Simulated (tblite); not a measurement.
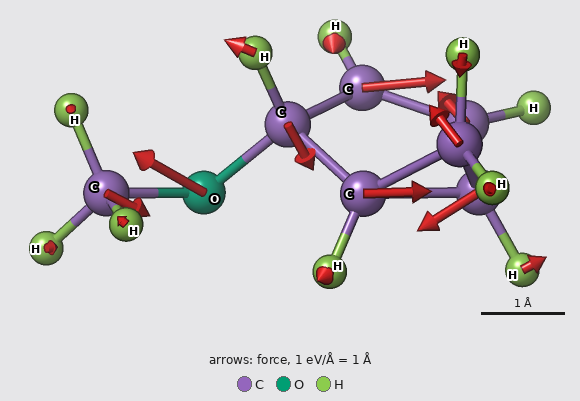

Starting geometry of C7H10O with the computed forces as red arrows. Style: ball-and-stick. Shown from a free direction.

Level of theory: GFN2-xTB geometry optimisation, gas phase in tblite. 

Q: Is this structure relaxed? If not, where do the atoms go?

A: It isn't relaxed: the largest force vector, on the O atom, is 1.21 eV/Å. The final displacements have little in common with the starting forces (cosine between the two patterns 0.23). The atom that moves furthest after the best rigid fit is an H atom (0.27 Å). By element the largest moves are H 0.27 Å, O 0.15 Å, C 0.10 Å. Some distances before and after: C–O 1.430 → 1.403 Å, C–C 1.533 → 1.508 Å, C–H 1.090 → 1.105 Å, C–C 1.508 → 1.494 Å. Bond angles that change, for instance: C–C–C 122.2° → 116.2°, C–C–C 120.5° → 114.5°, C–C–H 117.9° → 123.7°. After 56 geometry steps the energy has fallen by 4.05 kcal/mol. The run took 0.27 s on 1 thread of Arm Neoverse V2 (shared host).
